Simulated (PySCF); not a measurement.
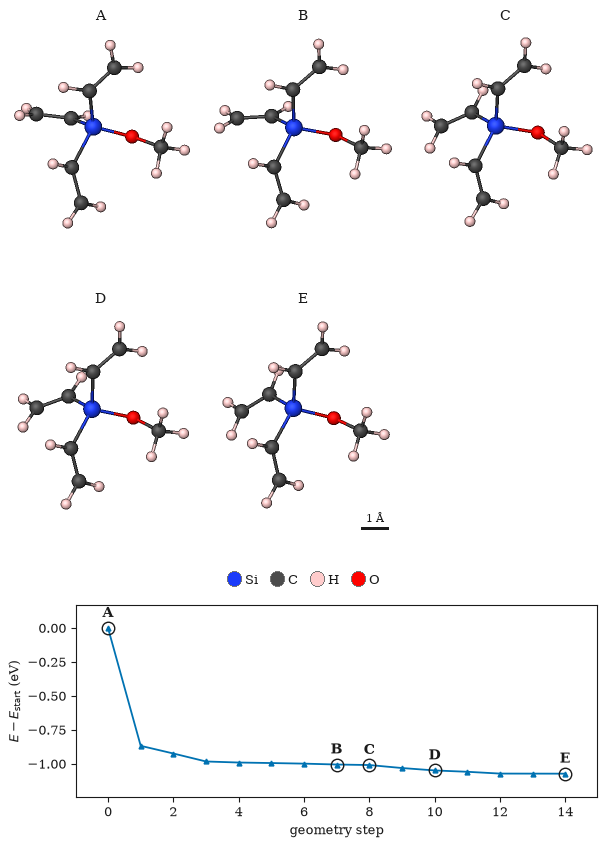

Frames of a relaxation of C$_{7}$H$_{12}$OSi, marked on the history of the run. The picture is a ball-and-stick view, seen at a tilt.

The start comes from GFN2-xTB. Its atoms were then displaced at random by about 0.03 Å.

These are results of PBE0-D3(BJ)/def2-SVP geometry optimisation, gas phase (PySCF 2.14.0, density-fitted response routines), not measurements. 

Question: Describe the path.

Answer: The largest move after the best rigid fit is that of an H atom, 1.54 Å. By element the largest moves are H 1.54 Å, C 0.57 Å, Si 0.16 Å, O 0.06 Å. Near-neighbour distances that change, for instance: C–Si 1.982 → 1.872 Å, C–H 1.000 → 1.096 Å, O–Si 1.581 → 1.672 Å, C–C 1.421 → 1.339 Å. Bond angles that change, for instance: H–C–H 124.4° → 116.1°, C–Si–C 103.1° → 110.1°, C–C–H 115.0° → 121.4°. Among other motions, groups turn about C–Si by about 55°. After 14 geometry steps the energy has fallen by 1.072 eV. From step 0 to 7: an H atom moves most (0.49 Å), energy −1.005 eV. From step 7 to 8: an H atom moves most (0.88 Å), energy −0.004 eV. From step 8 to 10: H atoms move most (0.21 Å), energy −0.040 eV. From step 10 to 14: an H atom moves most (0.46 Å), energy −0.024 eV.

```json
{"step": "0", "E − E(0), eV": "0.0000"}
{"step": "1", "E − E(0), eV": "-0.8672"}
{"step": "2", "E − E(0), eV": "-0.9236"}
{"step": "3", "E − E(0), eV": "-0.9824"}
{"step": "4", "E − E(0), eV": "-0.9900"}
{"step": "5", "E − E(0), eV": "-0.9939"}
{"step": "6", "E − E(0), eV": "-0.9982"}
{"step": "7", "E − E(0), eV": "-1.0047"}
{"step": "8", "E − E(0), eV": "-1.0085"}
{"step": "9", "E − E(0), eV": "-1.0306"}
{"step": "10", "E − E(0), eV": "-1.0483"}
{"step": "11", "E − E(0), eV": "-1.0582"}
{"step": "12", "E − E(0), eV": "-1.0714"}
{"step": "13", "E − E(0), eV": "-1.0718"}
{"step": "14", "E − E(0), eV": "-1.0721"}
```

Timing: the PBE0-D3(BJ)/def2-SVP geometry optimisation behind this (21 atoms in its input) took 1.9 min of wall time on 2 threads of AMD EPYC 9R45, with a peak memory of 0.91 GiB. The host was shared, so the time is rough.
